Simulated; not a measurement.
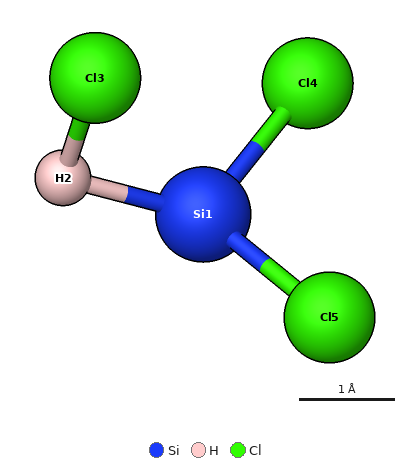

**Figure 1.** The input geometry (ball-and-stick view, seen at a tilt; atoms are numbered from 1 in the order of the input).

# Molecular dynamics, with input and output: SiHCl$_{3}$ (part 1 of 4)

System: SiHCl$_{3}$.
Method: RKS PBE0/def2-SVP.

It belongs to a series of runs on one base structure; here: dynamics from the highest image of the converged band. Figures and captions count atoms from 1; the log counts them from 0 in places.

**Input file**
```yaml
crystal:
  periodic: [false, false, false]
  atoms:
    - { symbol: Si, position_ang: [-0.410979, 0.0, 0.368667] }
    - { symbol: H, position_ang: [0.846863, 0.0, 1.413703] }
    - { symbol: Cl, position_ang: [2.109697, 0.0, 0.444989] }
    - { symbol: Cl, position_ang: [-0.812441, 1.654772, -0.787779] }
    - { symbol: Cl, position_ang: [-0.81244, -1.654772, -0.787779] }
basis:
  gaussian: { orbitals: def2-SVP }
hamiltonian:
  xc: pbe0
md:
  timestep: 0.5
  n_steps: 200
  ensemble: nve
  temperature: 300.0
  initial_velocities: maxwell_boltzmann
  seed: 2408
```

Launched with:
```bash
dft run input.yaml --threads 1 --pin off --max-ram 2048MiB --backend cpu --events-out ev --progress --plain --runs-dir out
```

**What the program printed**
```
Engine: dft, aarch64-unknown-linux-gnu
Functional definition: PBE0
  parameter a = 0.25
  parameter kappa = 0.804
  parameter beta = 0.06672455060314922
  exchange = (1 - a)*pbe_x(kappa = kappa, mu = beta*pi^2/3) + a*exact_x
  correlation = pbe_c(beta = beta)
748 factors; integrals over basis functions are off by at most 2.7e-4 eV
mean field evaluation 1: about -45432.3648 eV, gradient 1.6e1 eV
mean field evaluation 2: about -45431.1963 eV, gradient 2.5e1 eV
mean field evaluation 4: about -45433.1058 eV, gradient 9.1e-1 eV
mean field evaluation 8: about -45433.1105 eV, gradient 8.0e-3 eV
mean field -45433.11047665 eV, -1669.6360143486 hartree, gradient 3.0e-5 eV, S^2 0.000000; 0 other end points of the search recorded, 0 dependent functions left out
the calculation of the forces begins
reference -45433.11049648 eV, -1669.6360150774 hartree; 33, 33 occupied and 44, 44 virtual orbitals, 748 factors
md step     0: t =     0.00 fs  T =   300.0 K  F+E_penalty+E_count = -45433.11047665 eV  E_kin = 0.116334 eV  conserved = -45432.99414265 eV  (25 SCF iters)
these checks for a lower state are left out or cut short: starts, cluster_reference, orbital_swaps, neighbouring_geometries, increment
748 factors; integrals over basis functions are off by at most 2.7e-4 eV
mean field evaluation 16: about -45433.1071 eV, gradient 5.4e-1 eV
mean field -45433.11041847 eV, -1669.6360122104 hartree, gradient 6.1e-5 eV, S^2 0.000000; 0 other end points of the search recorded, 0 dependent functions left out
the calculation of the forces begins
reference -45433.11043829 eV, -1669.6360129387 hartree; 33, 33 occupied and 44, 44 virtual orbitals, 748 factors
md step     1: t =     0.50 fs  T =   299.9 K  F+E_penalty+E_count = -45433.11041847 eV  E_kin = 0.116280 eV  conserved = -45432.99413838 eV  (25 SCF iters)
[... from here on the SCF iterations and repeated set-up lines of each step are left out, up to the last step ...]
md step     2: t =     1.00 fs  T =   300.2 K  F+E_penalty+E_count = -45433.11052671 eV  E_kin = 0.116394 eV  conserved = -45432.99413245 eV  (25 SCF iters)
md step     3: t =     1.50 fs  T =   301.1 K  F+E_penalty+E_count = -45433.11088637 eV  E_kin = 0.116762 eV  conserved = -45432.99412475 eV  (25 SCF iters)
md step     4: t =     2.00 fs  T =   303.0 K  F+E_penalty+E_count = -45433.11161209 eV  E_kin = 0.117497 eV  conserved = -45432.99411532 eV  (26 SCF iters)
md step     5: t =     2.50 fs  T =   306.2 K  F+E_penalty+E_count = -45433.11284671 eV  E_kin = 0.118742 eV  conserved = -45432.99410422 eV  (26 SCF iters)
md step     6: t =     3.00 fs  T =   311.2 K  F+E_penalty+E_count = -45433.11475942 eV  E_kin = 0.120667 eV  conserved = -45432.99409198 eV  (25 SCF iters)
md step     7: t =     3.50 fs  T =   318.4 K  F+E_penalty+E_count = -45433.11754180 eV  E_kin = 0.123463 eV  conserved = -45432.99407860 eV  (25 SCF iters)
md step     8: t =     4.00 fs  T =   328.4 K  F+E_penalty+E_count = -45433.12140570 eV  E_kin = 0.127341 eV  conserved = -45432.99406428 eV  (26 SCF iters)
md step     9: t =     4.50 fs  T =   341.8 K  F+E_penalty+E_count = -45433.12658036 eV  E_kin = 0.132531 eV  conserved = -45432.99404941 eV  (25 SCF iters)
md step    10: t =     5.00 fs  T =   359.2 K  F+E_penalty+E_count = -45433.13330957 eV  E_kin = 0.139276 eV  conserved = -45432.99403360 eV  (25 SCF iters)
md step    11: t =     5.50 fs  T =   381.2 K  F+E_penalty+E_count = -45433.14185242 eV  E_kin = 0.147835 eV  conserved = -45432.99401714 eV  (25 SCF iters)
md step    12: t =     6.00 fs  T =   408.7 K  F+E_penalty+E_count = -45433.15248350 eV  E_kin = 0.158484 eV  conserved = -45432.99399980 eV  (24 SCF iters)
md step    13: t =     6.50 fs  T =   442.3 K  F+E_penalty+E_count = -45433.16549710 eV  E_kin = 0.171516 eV  conserved = -45432.99398118 eV  (25 SCF iters)
md step    14: t =     7.00 fs  T =   482.9 K  F+E_penalty+E_count = -45433.18121464 eV  E_kin = 0.187254 eV  conserved = -45432.99396055 eV  (24 SCF iters)
md step    15: t =     7.50 fs  T =   531.4 K  F+E_penalty+E_count = -45433.19999675 eV  E_kin = 0.206060 eV  conserved = -45432.99393696 eV  (24 SCF iters)
md step    16: t =     8.00 fs  T =   588.9 K  F+E_penalty+E_count = -45433.22226024 eV  E_kin = 0.228351 eV  conserved = -45432.99390927 eV  (24 SCF iters)
md step    17: t =     8.50 fs  T =   656.6 K  F+E_penalty+E_count = -45433.24849900 eV  E_kin = 0.254624 eV  conserved = -45432.99387543 eV  (25 SCF iters)
md step    18: t =     9.00 fs  T =   736.2 K  F+E_penalty+E_count = -45433.27931023 eV  E_kin = 0.285476 eV  conserved = -45432.99383408 eV  (25 SCF iters)
md step    19: t =     9.50 fs  T =   829.4 K  F+E_penalty+E_count = -45433.31541554 eV  E_kin = 0.321632 eV  conserved = -45432.99378370 eV  (25 SCF iters)
md step    20: t =    10.00 fs  T =   938.5 K  F+E_penalty+E_count = -45433.35767566 eV  E_kin = 0.363949 eV  conserved = -45432.99372665 eV  (26 SCF iters)
md step    21: t =    10.50 fs  T =  1066.1 K  F+E_penalty+E_count = -45433.40707253 eV  E_kin = 0.413407 eV  conserved = -45432.99366561 eV  (25 SCF iters)
md step    22: t =    11.00 fs  T =  1214.7 K  F+E_penalty+E_count = -45433.46465966 eV  E_kin = 0.471052 eV  conserved = -45432.99360804 eV  (25 SCF iters)
md step    23: t =    11.50 fs  T =  1387.1 K  F+E_penalty+E_count = -45433.53145628 eV  E_kin = 0.537891 eV  conserved = -45432.99356529 eV  (25 SCF iters)
md step    24: t =    12.00 fs  T =  1585.3 K  F+E_penalty+E_count = -45433.60828805 eV  E_kin = 0.614736 eV  conserved = -45432.99355209 eV  (24 SCF iters)
md step    25: t =    12.50 fs  T =  1810.3 K  F+E_penalty+E_count = -45433.69558649 eV  E_kin = 0.702003 eV  conserved = -45432.99358393 eV  (24 SCF iters)
md step    26: t =    13.00 fs  T =  2061.8 K  F+E_penalty+E_count = -45433.79318282 eV  E_kin = 0.799509 eV  conserved = -45432.99367382 eV  (25 SCF iters)
md step    27: t =    13.50 fs  T =  2337.2 K  F+E_penalty+E_count = -45433.90014314 eV  E_kin = 0.906314 eV  conserved = -45432.99382886 eV  (24 SCF iters)
md step    28: t =    14.00 fs  T =  2632.0 K  F+E_penalty+E_count = -45434.01469212 eV  E_kin = 1.020646 eV  conserved = -45432.99404653 eV  (23 SCF iters)
md step    29: t =    14.50 fs  T =  2939.7 K  F+E_penalty+E_count = -45434.13426566 eV  E_kin = 1.139951 eV  conserved = -45432.99431434 eV  (23 SCF iters)
md step    30: t =    15.00 fs  T =  3252.1 K  F+E_penalty+E_count = -45434.25569976 eV  E_kin = 1.261089 eV  conserved = -45432.99461094 eV  (23 SCF iters)
md step    31: t =    15.50 fs  T =  3560.3 K  F+E_penalty+E_count = -45434.37552939 eV  E_kin = 1.380618 eV  conserved = -45432.99491137 eV  (23 SCF iters)
md step    32: t =    16.00 fs  T =  3855.7 K  F+E_penalty+E_count = -45434.49033341 eV  E_kin = 1.495145 eV  conserved = -45432.99518854 eV  (23 SCF iters)
md step    33: t =    16.50 fs  T =  4130.3 K  F+E_penalty+E_count = -45434.59707229 eV  E_kin = 1.601650 eV  conserved = -45432.99542182 eV  (23 SCF iters)
md step    34: t =    17.00 fs  T =  4378.1 K  F+E_penalty+E_count = -45434.69335011 eV  E_kin = 1.697752 eV  conserved = -45432.99559846 eV  (23 SCF iters)
md step    35: t =    17.50 fs  T =  4595.0 K  F+E_penalty+E_count = -45434.77756845 eV  E_kin = 1.781855 eV  conserved = -45432.99571313 eV  (23 SCF iters)
md step    36: t =    18.00 fs  T =  4779.0 K  F+E_penalty+E_count = -45434.84896542 eV  E_kin = 1.853197 eV  conserved = -45432.99576851 eV  (23 SCF iters)
md step    37: t =    18.50 fs  T =  4930.1 K  F+E_penalty+E_count = -45434.90755212 eV  E_kin = 1.911779 eV  conserved = -45432.99577318 eV  (22 SCF iters)
md step    38: t =    19.00 fs  T =  5049.9 K  F+E_penalty+E_count = -45434.95397433 eV  E_kin = 1.958235 eV  conserved = -45432.99573914 eV  (24 SCF iters)
md step    39: t =    19.50 fs  T =  5141.2 K  F+E_penalty+E_count = -45434.98933649 eV  E_kin = 1.993658 eV  conserved = -45432.99567816 eV  (24 SCF iters)
md step    40: t =    20.00 fs  T =  5207.7 K  F+E_penalty+E_count = -45435.01502717 eV  E_kin = 2.019425 eV  conserved = -45432.99560204 eV  (23 SCF iters)
md step    41: t =    20.50 fs  T =  5253.1 K  F+E_penalty+E_count = -45435.03255537 eV  E_kin = 2.037034 eV  conserved = -45432.99552097 eV  (23 SCF iters)
md step    42: t =    21.00 fs  T =  5281.3 K  F+E_penalty+E_count = -45435.04341326 eV  E_kin = 2.047971 eV  conserved = -45432.99544250 eV  (23 SCF iters)
md step    43: t =    21.50 fs  T =  5295.8 K  F+E_penalty+E_count = -45435.04897341 eV  E_kin = 2.053601 eV  conserved = -45432.99537194 eV  (23 SCF iters)
md step    44: t =    22.00 fs  T =  5299.7 K  F+E_penalty+E_count = -45435.05041881 eV  E_kin = 2.055105 eV  conserved = -45432.99531401 eV  (27 SCF iters)
md step    45: t =    22.50 fs  T =  5295.3 K  F+E_penalty+E_count = -45435.04869452 eV  E_kin = 2.053424 eV  conserved = -45432.99527031 eV  (27 SCF iters)
md step    46: t =    23.00 fs  T =  5284.5 K  F+E_penalty+E_count = -45435.04448288 eV  E_kin = 2.049240 eV  conserved = -45432.99524242 eV  (27 SCF iters)
md step    47: t =    23.50 fs  T =  5268.3 K  F+E_penalty+E_count = -45435.03818757 eV  E_kin = 2.042957 eV  conserved = -45432.99523073 eV  (27 SCF iters)
md step    48: t =    24.00 fs  T =  5247.0 K  F+E_penalty+E_count = -45435.02992992 eV  E_kin = 2.034694 eV  conserved = -45432.99523595 eV  (26 SCF iters)
md step    49: t =    24.50 fs  T =  5220.2 K  F+E_penalty+E_count = -45435.01954882 eV  E_kin = 2.024291 eV  conserved = -45432.99525781 eV  (26 SCF iters)
md step    50: t =    25.00 fs  T =  5186.7 K  F+E_penalty+E_count = -45435.00660512 eV  E_kin = 2.011309 eV  conserved = -45432.99529621 eV  (26 SCF iters)
md step    51: t =    25.50 fs  T =  5144.8 K  F+E_penalty+E_count = -45434.99038518 eV  E_kin = 1.995034 eV  conserved = -45432.99535106 eV  (27 SCF iters)
md step    52: t =    26.00 fs  T =  5091.8 K  F+E_penalty+E_count = -45434.96990602 eV  E_kin = 1.974485 eV  conserved = -45432.99542128 eV  (27 SCF iters)
md step    53: t =    26.50 fs  T =  5024.6 K  F+E_penalty+E_count = -45434.94392796 eV  E_kin = 1.948423 eV  conserved = -45432.99550537 eV  (27 SCF iters)
md step    54: t =    27.00 fs  T =  4939.3 K  F+E_penalty+E_count = -45434.91097871 eV  E_kin = 1.915378 eV  conserved = -45432.99560072 eV  (27 SCF iters)
md step    55: t =    27.50 fs  T =  4831.9 K  F+E_penalty+E_count = -45434.86939834 eV  E_kin = 1.873695 eV  conserved = -45432.99570304 eV  (27 SCF iters)
md step    56: t =    28.00 fs  T =  4697.5 K  F+E_penalty+E_count = -45434.81741674 eV  E_kin = 1.821613 eV  conserved = -45432.99580416 eV  (27 SCF iters)
md step    57: t =    28.50 fs  T =  4531.9 K  F+E_penalty+E_count = -45434.75328578 eV  E_kin = 1.757394 eV  conserved = -45432.99589204 eV  (28 SCF iters)
md step    58: t =    29.00 fs  T =  4331.2 K  F+E_penalty+E_count = -45434.67548224 eV  E_kin = 1.679533 eV  conserved = -45432.99594889 eV  (29 SCF iters)
md step    59: t =    29.50 fs  T =  4092.7 K  F+E_penalty+E_count = -45434.58300202 eV  E_kin = 1.587051 eV  conserved = -45432.99595090 eV  (29 SCF iters)
md step    60: t =    30.00 fs  T =  3816.3 K  F+E_penalty+E_count = -45434.47575349 eV  E_kin = 1.479885 eV  conserved = -45432.99586852 eV  (25 SCF iters)
md step    61: t =    30.50 fs  T =  3505.5 K  F+E_penalty+E_count = -45434.35503151 eV  E_kin = 1.359360 eV  conserved = -45432.99567144 eV  (29 SCF iters)
md step    62: t =    31.00 fs  T =  3168.4 K  F+E_penalty+E_count = -45434.22399120 eV  E_kin = 1.228650 eV  conserved = -45432.99534108 eV  (29 SCF iters)
md step    63: t =    31.50 fs  T =  2818.8 K  F+E_penalty+E_count = -45434.08794898 eV  E_kin = 1.093069 eV  conserved = -45432.99488022 eV  (29 SCF iters)
md step    64: t =    32.00 fs  T =  2475.6 K  F+E_penalty+E_count = -45433.95430436 eV  E_kin = 0.959975 eV  conserved = -45432.99432967 eV  (29 SCF iters)
md step    65: t =    32.50 fs  T =  2161.3 K  F+E_penalty+E_count = -45433.83186416 eV  E_kin = 0.838092 eV  conserved = -45432.99377260 eV  (29 SCF iters)
md step    66: t =    33.00 fs  T =  1898.5 K  F+E_penalty+E_count = -45433.72952005 eV  E_kin = 0.736202 eV  conserved = -45432.99331817 eV  (28 SCF iters)
md step    67: t =    33.50 fs  T =  1705.8 K  F+E_penalty+E_count = -45433.65453695 eV  E_kin = 0.661470 eV  conserved = -45432.99306665 eV  (28 SCF iters)
md step    68: t =    34.00 fs  T =  1593.5 K  F+E_penalty+E_count = -45433.61099308 eV  E_kin = 0.617924 eV  conserved = -45432.99306921 eV  (28 SCF iters)
md step    69: t =    34.50 fs  T =  1561.9 K  F+E_penalty+E_count = -45433.59897756 eV  E_kin = 0.605671 eV  conserved = -45432.99330660 eV  (28 SCF iters)
md step    70: t =    35.00 fs  T =  1601.9 K  F+E_penalty+E_count = -45433.61487728 eV  E_kin = 0.621179 eV  conserved = -45432.99369865 eV  (28 SCF iters)
md step    71: t =    35.50 fs  T =  1698.1 K  F+E_penalty+E_count = -45433.65261387 eV  E_kin = 0.658475 eV  conserved = -45432.99413910 eV  (29 SCF iters)
md step    72: t =    36.00 fs  T =  1832.9 K  F+E_penalty+E_count = -45433.70530684 eV  E_kin = 0.710773 eV  conserved = -45432.99453417 eV  (29 SCF iters)
md step    73: t =    36.50 fs  T =  1990.7 K  F+E_penalty+E_count = -45433.76676513 eV  E_kin = 0.771938 eV  conserved = -45432.99482738 eV  (29 SCF iters)
md step    74: t =    37.00 fs  T =  2159.5 K  F+E_penalty+E_count = -45433.83241573 eV  E_kin = 0.837413 eV  conserved = -45432.99500311 eV  (29 SCF iters)
md step    75: t =    37.50 fs  T =  2332.5 K  F+E_penalty+E_count = -45433.89959064 eV  E_kin = 0.904514 eV  conserved = -45432.99507680 eV  (28 SCF iters)
md step    76: t =    38.00 fs  T =  2507.2 K  F+E_penalty+E_count = -45433.96731890 eV  E_kin = 0.972242 eV  conserved = -45432.99507691 eV  (28 SCF iters)
md step    77: t =    38.50 fs  T =  2684.1 K  F+E_penalty+E_count = -45434.03586657 eV  E_kin = 1.040830 eV  conserved = -45432.99503679 eV  (28 SCF iters)
md step    78: t =    39.00 fs  T =  2865.6 K  F+E_penalty+E_count = -45434.10620906 eV  E_kin = 1.111225 eV  conserved = -45432.99498394 eV  (24 SCF iters)
md step    79: t =    39.50 fs  T =  3054.9 K  F+E_penalty+E_count = -45434.17957098 eV  E_kin = 1.184631 eV  conserved = -45432.99493967 eV  (26 SCF iters)
md step    80: t =    40.00 fs  T =  3254.8 K  F+E_penalty+E_count = -45434.25707070 eV  E_kin = 1.262153 eV  conserved = -45432.99491761 eV  (27 SCF iters)
md step    81: t =    40.50 fs  T =  3467.3 K  F+E_penalty+E_count = -45434.33948026 eV  E_kin = 1.344555 eV  conserved = -45432.99492569 eV  (27 SCF iters)
md step    82: t =    41.00 fs  T =  3693.1 K  F+E_penalty+E_count = -45434.42708088 eV  E_kin = 1.432113 eV  conserved = -45432.99496791 eV  (26 SCF iters)
md step    83: t =    41.50 fs  T =  3931.5 K  F+E_penalty+E_count = -45434.51959098 eV  E_kin = 1.524546 eV  conserved = -45432.99504510 eV  (26 SCF iters)
md step    84: t =    42.00 fs  T =  4180.2 K  F+E_penalty+E_count = -45434.61615126 eV  E_kin = 1.620997 eV  conserved = -45432.99515431 eV  (21 SCF iters)
md step    85: t =    42.50 fs  T =  4435.7 K  F+E_penalty+E_count = -45434.71535873 eV  E_kin = 1.720067 eV  conserved = -45432.99529153 eV  (22 SCF iters)
md step    86: t =    43.00 fs  T =  4693.1 K  F+E_penalty+E_count = -45434.81533102 eV  E_kin = 1.819881 eV  conserved = -45432.99545050 eV  (21 SCF iters)
md step    87: t =    43.50 fs  T =  4946.6 K  F+E_penalty+E_count = -45434.91380008 eV  E_kin = 1.918176 eV  conserved = -45432.99562450 eV  (21 SCF iters)
md step    88: t =    44.00 fs  T =  5189.6 K  F+E_penalty+E_count = -45435.00822184 eV  E_kin = 2.012417 eV  conserved = -45432.99580494 eV  (22 SCF iters)
md step    89: t =    44.50 fs  T =  5415.2 K  F+E_penalty+E_count = -45435.09589986 eV  E_kin = 2.099915 eV  conserved = -45432.99598444 eV  (22 SCF iters)
md step    90: t =    45.00 fs  T =  5616.5 K  F+E_penalty+E_count = -45435.17410664 eV  E_kin = 2.177952 eV  conserved = -45432.99615445 eV  (21 SCF iters)
md step    91: t =    45.50 fs  T =  5786.5 K  F+E_penalty+E_count = -45435.24021040 eV  E_kin = 2.243903 eV  conserved = -45432.99630724 eV  (22 SCF iters)
md step    92: t =    46.00 fs  T =  5919.2 K  F+E_penalty+E_count = -45435.29179412 eV  E_kin = 2.295358 eV  conserved = -45432.99643602 eV  (22 SCF iters)
md step    93: t =    46.50 fs  T =  6009.1 K  F+E_penalty+E_count = -45435.32676267 eV  E_kin = 2.330228 eV  conserved = -45432.99653453 eV  (22 SCF iters)
md step    94: t =    47.00 fs  T =  6052.0 K  F+E_penalty+E_count = -45435.34344108 eV  E_kin = 2.346845 eV  conserved = -45432.99659634 eV  (22 SCF iters)
md step    95: t =    47.50 fs  T =  6044.8 K  F+E_penalty+E_count = -45435.34066807 eV  E_kin = 2.344052 eV  conserved = -45432.99661586 eV  (22 SCF iters)
md step    96: t =    48.00 fs  T =  5986.1 K  F+E_penalty+E_count = -45435.31787733 eV  E_kin = 2.321288 eV  conserved = -45432.99658958 eV  (21 SCF iters)
md step    97: t =    48.50 fs  T =  5876.1 K  F+E_penalty+E_count = -45435.27515758 eV  E_kin = 2.278643 eV  conserved = -45432.99651416 eV  (22 SCF iters)
md step    98: t =    49.00 fs  T =  5716.9 K  F+E_penalty+E_count = -45435.21330028 eV  E_kin = 2.216913 eV  conserved = -45432.99638728 eV  (21 SCF iters)
md step    99: t =    49.50 fs  T =  5512.4 K  F+E_penalty+E_count = -45435.13382562 eV  E_kin = 2.137616 eV  conserved = -45432.99620988 eV  (22 SCF iters)
md step   100: t =    50.00 fs  T =  5268.4 K  F+E_penalty+E_count = -45435.03896162 eV  E_kin = 2.042975 eV  conserved = -45432.99598676 eV  (24 SCF iters)
md step   101: t =    50.50 fs  T =  4992.1 K  F+E_penalty+E_count = -45434.93157108 eV  E_kin = 1.935845 eV  conserved = -45432.99572560 eV  (22 SCF iters)
md step   102: t =    51.00 fs  T =  4692.3 K  F+E_penalty+E_count = -45434.81502635 eV  E_kin = 1.819587 eV  conserved = -45432.99543977 eV  (22 SCF iters)
md step   103: t =    51.50 fs  T =  4378.4 K  F+E_penalty+E_count = -45434.69300970 eV  E_kin = 1.697862 eV  conserved = -45432.99514780 eV  (22 SCF iters)
md step   104: t =    52.00 fs  T =  4060.0 K  F+E_penalty+E_count = -45434.56924747 eV  E_kin = 1.574376 eV  conserved = -45432.99487100 eV  (23 SCF iters)
md step   105: t =    52.50 fs  T =  3745.9 K  F+E_penalty+E_count = -45434.44721490 eV  E_kin = 1.452586 eV  conserved = -45432.99462918 eV  (23 SCF iters)
md step   106: t =    53.00 fs  T =  3443.8 K  F+E_penalty+E_count = -45434.32987132 eV  E_kin = 1.335434 eV  conserved = -45432.99443700 eV  (23 SCF iters)
md step   107: t =    53.50 fs  T =  3159.5 K  F+E_penalty+E_count = -45434.21948394 eV  E_kin = 1.225185 eV  conserved = -45432.99429854 eV  (23 SCF iters)
md step   108: t =    54.00 fs  T =  2897.0 K  F+E_penalty+E_count = -45434.11759996 eV  E_kin = 1.123393 eV  conserved = -45432.99420721 eV  (24 SCF iters)
md step   109: t =    54.50 fs  T =  2658.8 K  F+E_penalty+E_count = -45434.02518050 eV  E_kin = 1.031037 eV  conserved = -45432.99414393 eV  (23 SCF iters)
md step   110: t =    55.00 fs  T =  2446.7 K  F+E_penalty+E_count = -45433.94288743 eV  E_kin = 0.948801 eV  conserved = -45432.99408677 eV  (23 SCF iters)
```

The PBE0/def2-SVP dynamics run behind this (5 atoms in its input) took 9.6 min on one thread of Arm Neoverse V1, with a peak memory of 0.17 GiB. The host was shared, and the program was a development build.
